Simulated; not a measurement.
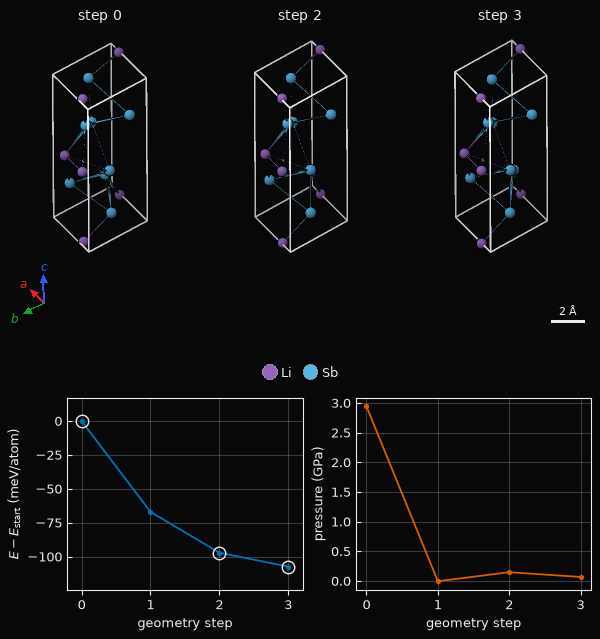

Frames of a relaxation of a crystal of LiSb$_{2}$ (a generated structure, set up in P1) (coarse preliminary run), marked on the history of the run. A ball-and-stick model of the cell of the calculation, seen from a free direction.

All numbers below come from DFT PBE, scalar-relativistic, plane waves, PAW. (plane-wave cutoff 420 eV; k-point mesh 4 × 4 × 2; occupations gaussian; smearing width 0.2 eV; no spin polarisation; cell and atoms relaxed; force threshold 0.025 eV/Å; at most 60 steps)

> Describe the path.

The run was cut off at its time limit before the relaxation converged, so the last structure is only a point on the way. After 3 geometry steps the energy has fallen by 107 meV per atom. Largest force component: 3.5 eV/Å at the start, 0.067 eV/Å at the end. Pressure: 2.94 GPa at the start and 0.07 GPa at the end. A Sb atom moves most relative to the cell: 0.58 Å roughly along [−1 −3 0]. Largest moves by element: Sb 0.58 Å, Li 0.33 Å. Cell: a 5.609 → 5.583 Å (−0.5 %), b 5.849 → 5.754 Å (−1.6 %), c 9.834 → 9.994 Å (+1.6 %), α 89.4° → 90.1°, β 90.5° → 90.0°, γ 118.5° → 119.2°. Volume −1.1 %. Near-neighbour distances that change, for instance: Sb–Sb 3.261 → 3.807 Å, Li–Sb 3.570 → 3.070 Å, Sb–Sb 2.474 → 2.941 Å, Sb–Sb 3.432 → 3.814 Å. Among the angles between lasting bonds that change: Li–Sb–Sb 124.1° → 110.3°, Sb–Sb–Sb 78.0° → 64.8°, Li–Sb–Sb 121.2° → 110.0°. The space group stays P1 (No. 1). From step 0 to 2: a Sb atom moves most (0.39 Å), volume −0.8 %, energy −97.0 meV per atom. From step 2 to 3: a Sb atom moves most (0.20 Å), volume −0.4 %, energy −10.4 meV per atom.

```csv
step,"E − E(0), meV/atom","largest force component, eV/Å","pressure, GPa","volume, Å³/atom"
0,0.00,3.4770,2.94,23.625
1,-66.95,0.6677,0.00,23.996
2,-96.99,0.3675,0.15,23.447
3,-107.36,0.0670,0.07,23.360
```

Time and hardware: the PBE cell relaxation behind this (12 atoms in its input) was stopped at its time limit after 3.7 min of wall time on one thread of Arm Neoverse V1, with a peak memory of 0.64 GiB. Launch command: `dft run input.yaml --threads 1 --pin off --max-ram 2560MiB --backend cpu --events-out ev --progress --plain --runs-dir out`. The host was shared, and the program was a development build.
